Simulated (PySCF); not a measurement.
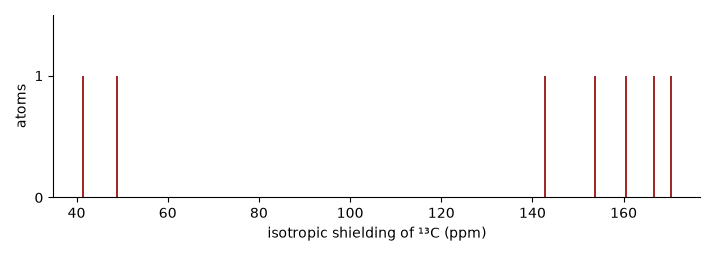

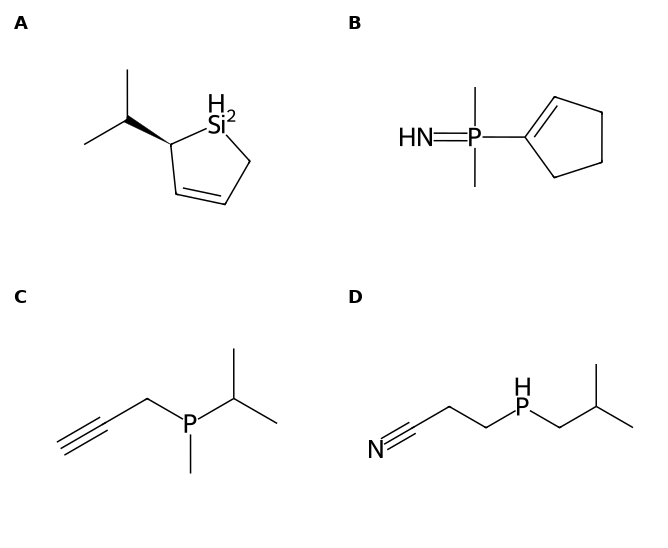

The sticks are computed shieldings of one of the molecules, for one fixed geometry (GFN2-xTB) with near-equal lines merged to their mean. Low shielding means a high chemical shift. Method: GIAO PBE0/pcSseg-1 NMR shielding, non-relativistic, gas phase (PySCF 2.14.0).

Match the spectrum to a structure.

A, `CC(C)[C@@H]1C=CC[SiH2]1`. Its 7 C atoms give lines at 41.3, 48.8, 142.8, 153.7, 160.5, 166.6, 170.4 ppm.

The geometry is semi-empirical. Around P, Si such bond lengths and angles can be off by a tenth of an ångström or more and by several degrees, and values that hang on the shape move with them.

Cost: 4 timed runs behind this (PBE0/pcSseg-1 NMR shielding; inputs of 21 to 23 atoms) took 39 s to 1.7 min of wall time each, on one thread of various Arm Neoverse and Intel Xeon processors. The hosts were shared, so the times are rough.
